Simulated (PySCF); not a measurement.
# Mu-SMe-B2H5 (CH8B2S): electronic structure

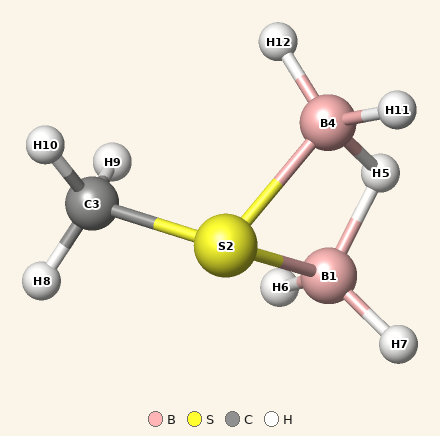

The molecule, with its atoms numbered as below. No frequency check shows the geometry to be a minimum.

Coordinates in Å:

```
B1      -1.1148    1.0152   -0.3507
S2       0.1441    0.0060    0.6544
C3       1.6247   -0.0014   -0.4270
B4      -1.1081   -1.0238   -0.3411
H5      -1.7508   -0.0118   -0.9126
H6      -0.5983    1.6302   -1.2085
H7      -1.8791    1.5563    0.3575
H8       2.2302    0.8630   -0.1742
H9       1.3261    0.0391   -1.4680
H10      2.1810   -0.9119   -0.2289
H11     -1.8653   -1.5655    0.3745
H12     -0.5825   -1.6436   -1.1899
```

## 1. Bonding charge

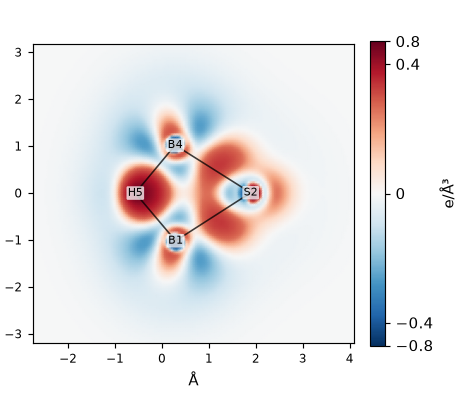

Deformation density (molecule less spherical, spin-averaged free atoms) in the plane of B1, S2, B4 and H5; colour scale in e/Å³, logarithmic beyond ±0.1; red: gain, blue: loss.

PySCF calculation, PBE0/aug-cc-pVDZ, gas phase; geometry: GFN2-xTB.

How much density has each bond in this plane gained at its critical point, relative to the free atoms?

Answer. B1–S2: +0.03 e/Å³ at the bond critical point (bond length 1.90 Å); up to 0.6 Å beside the axis the gain reaches +0.19 e/Å³. S2–B4: +0.03 e/Å³ at the bond critical point (bond length 1.90 Å); up to 0.6 Å beside the axis the gain reaches +0.19 e/Å³. B4–H5: −0.01 e/Å³ at the bond critical point (bond length 1.33 Å); up to 0.6 Å beside the axis the gain reaches +0.27 e/Å³. B1–H5: −0.01 e/Å³ at the bond critical point (bond length 1.33 Å); up to 0.6 Å beside the axis the gain reaches +0.26 e/Å³. In all, 2.6 electrons gather in the regions of gain relative to the promolecule. A small or negative value marks a very polar bond, one between electron-rich atoms, whose free-atom densities already overlap strongly, a long bond to a heavier atom, or a closed-shell contact such as a hydrogen bond.

## 2. Bond critical points

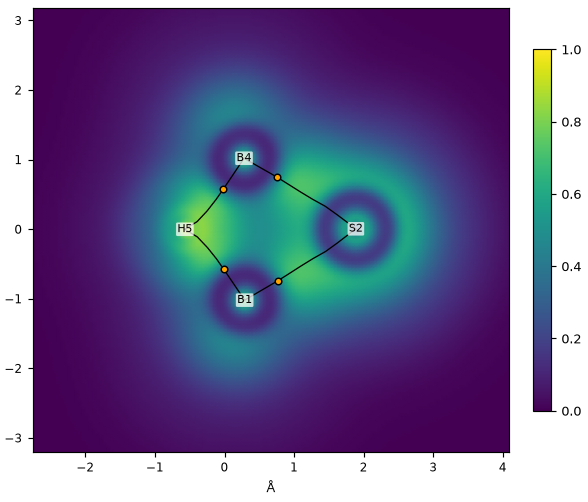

Localised orbital locator (LOL) in the plane of B1, S2, B4 and H5, with bond paths and bond critical points (dots).

Rank the bonds in the plane by LOL at their critical points.

Answer. B1–S2: about 0.41; S2–B4: about 0.41; B4–H5: about 0.35; B1–H5: about 0.35. Values above 0.5 mark slow, localised electrons, as in shared pairs; low values at a critical point mark a polar or closed-shell contact whose critical point lies between the shells.

Where along S2–B4 does the critical point lie?

Answer. 1.35 Å from S2 and 0.55 Å from B4.

## 3. Electrostatic potential

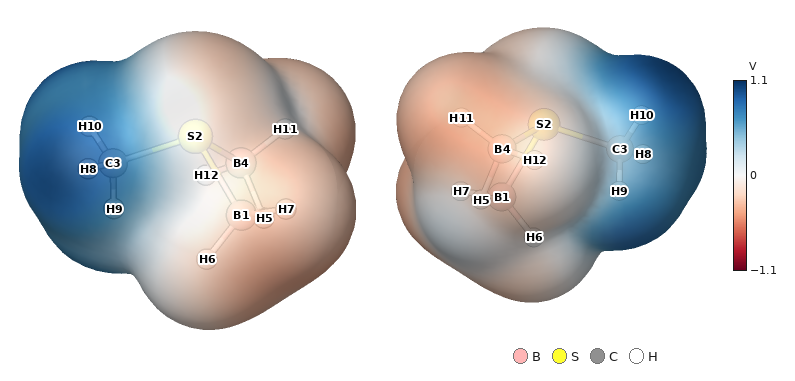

Electrostatic potential on the surface of electron density 0.001 a.u. (back view left, front view right).

Where are the extremes of the potential on the surface?

Answer. Highest: 1.04 V, 1.3 Å from H8, and at like points elsewhere. Further maxima include 0.89 V, 1.3 Å from H9; 0.22 V, 1.4 Å from H5. Lowest: −0.46 V, near H11 (1.70 Å) and H12 (1.89 Å), over B4 (2.1 Å), and at like points elsewhere. Further minima include −0.37 V, 1.5 Å from H11, and at like points elsewhere; −0.26 V, 2.2 Å from S2. The surface is sampled at points, so like sites can differ by a few per cent and only the strongest of them is named.

What volume does the surface enclose, and what is the dipole moment?

Answer. About 121 Å³; the dipole moment is 2.3 D.

## 4. Excited states

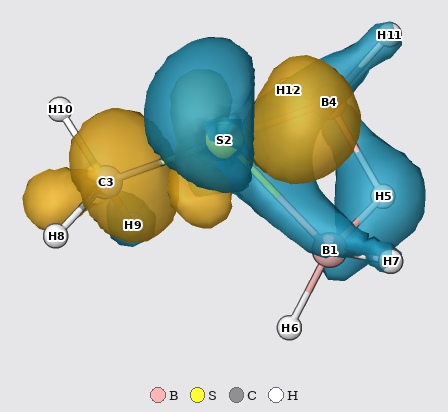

Unrelaxed difference density of S₂ less the ground state (TDA singlet states), ±0.03 e/Å³; yellow: gain, teal: loss.

Level of theory: B3LYP/6-31G* (PySCF), at a geometry from GFN2-xTB. Without diffuse functions Rydberg states are missing, so the states' numbers hold for this basis only.

How does the charge move on excitation?

Answer. 0.59 e is displaced in all, of which about 0.3 e passes between atoms: S2 (0.08 e) and H5 (0.06 e) lose electrons and C3 (0.18 e) gains them. The state: 8.13 eV (153 nm), f = 0.042; the leading pair carries 93 %; hole on S2 (54 %), B1 and B4 (10 % each) and H5 (7 %), electron on S2 (46 %), C3 (23 %) and B1 and B4 (6 % each); their centroids lie 0.6 Å apart.

The PySCF runs shown took 9.8 s and 37 s on 1 thread of Intel(R) Xeon(R) 6975P-C (Granite Rapids) (shared host).
